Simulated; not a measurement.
# The band structure of honeycomb SnTe, 1 layers

Honeycomb SnTe, 1 layers, with a = 4.180 Å in the plane. The bands below were computed with PBE (a plane-wave cutoff of 420 eV and 12 × 12 × 1 k-points). Zero is the top of the valence band.

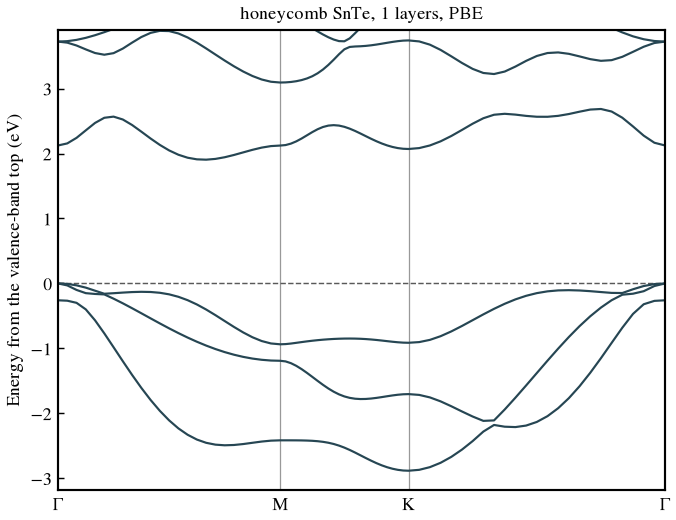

## Exercises

1. Where on the path is the highest filled state?
2. Where does the lowest empty state lie?
3. Is the gap on this path direct, and how large is it?

## Answers

1. At Γ.
2. Between M and Γ (about 33 % of the way from M).
3. Indirect, 1.91 eV; the smallest vertical gap is 2.12 eV.

PBE as a rule gives too small a gap, so the measured one is probably larger. Spin–orbit coupling is left out.

The run (SCF, bands and DOS (altered settings), PBE, SnTe, 2 atoms, k-mesh 12×12×1, cutoff 420 eV) took 44 s on 2 threads of Arm Neoverse N1, shared host.
